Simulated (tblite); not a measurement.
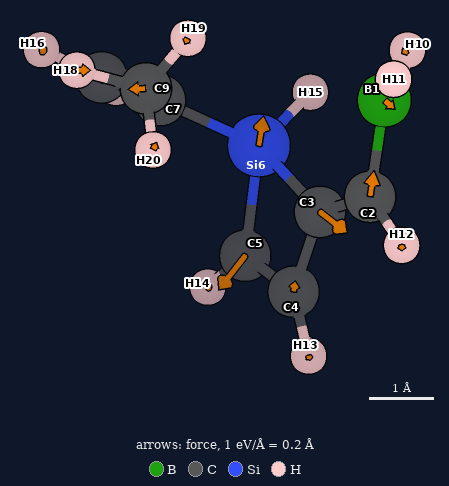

Starting geometry of C$_{7}$H$_{11}$BSi with the computed forces as orange arrows. A ball-and-stick model, seen from a free direction.

Method: tblite 0.8.0, GFN2-xTB geometry optimisation, gas phase. 

Q: What follows when this structure is relaxed?

A: It isn't relaxed: the largest force vector, on a C atom, is 4.72 eV/Å. The final displacements have little in common with the starting forces (cosine between the two patterns 0.09). Over 162 geometry steps the energy falls by 0.981 eV. The atom that moves furthest after the best rigid fit is an H atom (1.28 Å). Largest moves by element: H 1.28 Å, C 0.79 Å, B 0.29 Å, Si 0.27 Å. Among the contacts that change: C–Si 1.799 → 1.915 Å, C–Si 1.821 → 1.886 Å, B–C 1.589 → 1.528 Å, C–H 1.132 → 1.088 Å. Bond angles that change, for instance: C–C–C 95.0° → 104.0°, C–C–H 123.8° → 116.5°, Si–C–H 132.0° → 138.9°. Among other motions, torsion angles change about C–Si by about 50°, B–C by about 45°.

Timing: the GFN2-xTB geometry optimisation behind this (20 atoms in its input) needed 1.6 s on one thread of AMD EPYC 7B13, with a peak memory of 0.18 GiB. The host was shared, so the time is rough.
